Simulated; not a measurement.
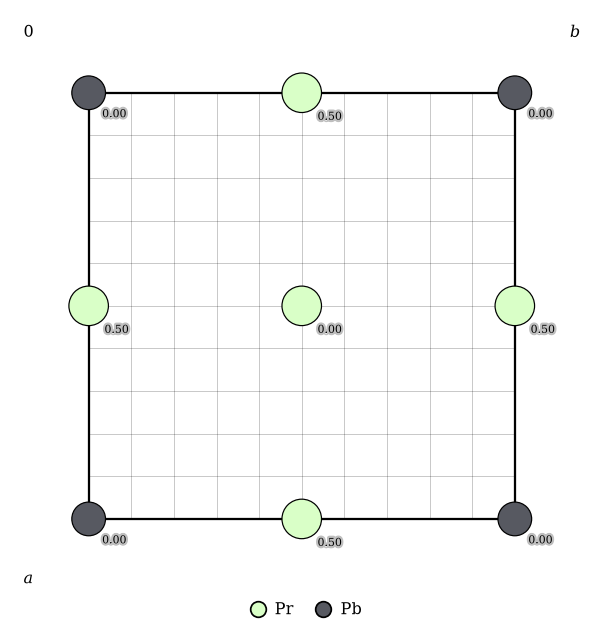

Plan of a unit cell projected along c (a down the page, b across); the numbers are heights as fractions of c, and atoms on the cell's edges are repeated. The grid marks tenths of a and b. Source: the input geometry of an electronic-structure calculation (not necessarily at equilibrium). All values are computed from the atomic coordinates in the standard setting (tolerance 0.002 Å).

a = 4.964 Å, b = 4.964 Å, c = 4.964 Å, α = 90.00°, β = 90.00°, γ = 90.00°.

### What does the cell contain?

3 Pr, 1 Pb: Pr3Pb, Z = 1.

### Give the fractional coordinates of all atoms, to two places.

| atom | x | y | z |
| --- | --- | --- | --- |
| Pr | 0.00 | 0.50 | 0.50 |
| Pr | 0.50 | 0.50 | 0.00 |
| Pr | 0.50 | 0.00 | 0.50 |
| Pb | 0.00 | 0.00 | 0.00 |

Timing: the PBEsol single point behind this (4 atoms in its input) was stopped at its time limit after 2.7 min of wall time on 4 threads (processor not recorded). The program was a development build.
